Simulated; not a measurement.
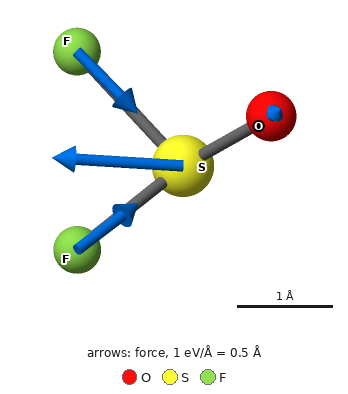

Starting geometry of SOF2 with the computed forces as blue arrows. Style: ball-and-stick. Shown at a tilt.

The start comes from GFN2-xTB.

Method: RKS PBE0-D4/def2-TZVP.

Input
```yaml
crystal:
  periodic: [false, false, false]
  atoms:
    - {symbol: O, position_ang: [0.944010, 0.059960, -1.037800]}
    - {symbol: S, position_ang: [-0.133780, -0.439670, -0.279290]}
    - {symbol: F, position_ang: [-1.169540, 0.840240, 0.000950]}
    - {symbol: F, position_ang: [0.359320, -0.460530, 1.316130]}
basis:
  gaussian: {orbitals: def2-TZVP}
hamiltonian: {xc: pbe0, dispersion: d4}
relax: {f_tol: 0.005, max_steps: 150}
```

Run as
```bash
dft run in.yaml --threads 2 --pin off --events-out ev --progress --plain --max-ram 32768MiB --backend cpu
```

Q: What follows when this structure is relaxed?

A: It isn't relaxed: the largest force vector, on S2, is 2.79 eV/Å. The atoms end up moving mostly along the starting forces (cosine between the two patterns 0.86). The largest moves after the best rigid fit, 0.058 Å, are those of F3 and F4. By element the largest moves are F 0.058 Å, S 0.040 Å, O 0.024 Å. Near-neighbour distances that change, for instance: S2–F3 1.670 → 1.588 Å, O1–S2 1.409 → 1.419 Å. Over 5 accepted moves (6 points after the start) the energy falls by 3.89 kcal/mol. The largest force component goes from 2.3 to 0.0001 eV/Å. The line search rejected the trial step at point 5 of the run, counted from 0.

A run of the PBE0-D4/def2-TZVP relaxation behind this (4 atoms in its input) took 9 s of wall time on 2 threads (processor not recorded). The program was a development build.
